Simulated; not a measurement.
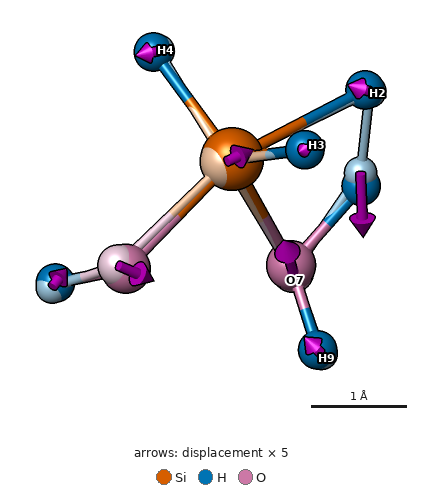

A saddle-point search of SiH6O2 (coarse preliminary run). The starting structure is drawn faded, the final one solid; purple arrows show the displacements, 5 times their true length. The two geometries are superimposed by the best rigid fit.

Style: ball-and-stick. Shown at a tilt.

The reaction that was planned forms Si1–O7, H2–H6 and breaks Si1–H2, H6–O7 (atoms numbered from 1 in input order).

Level of theory: RKS PBE0-D4/def2-SVP.

### What happened in the run?

The atom that moves furthest after the best rigid fit is an H atom (0.16 Å). By element the largest moves are H 0.16 Å, O 0.12 Å, Si 0.07 Å. Among the contacts that change: H–H 0.979 → 1.157 Å, H–O 1.284 → 1.115 Å, O–Si 2.062 → 1.910 Å, H–Si 1.878 → 1.758 Å. Bond angles that change, for instance: Si–O–H 110.3° → 115.8°, O–Si–O 96.1° → 92.5°, H–Si–O 100.4° → 97.1°. The search converged after 12 steps with a largest force component of 0.014 eV/Å and a curvature of −7.89 eV/Å² along the mode that it followed.

The run behind this (9 atoms in its input) took 59 s (wall time) on 2 threads (processor not recorded). The program was a development build.
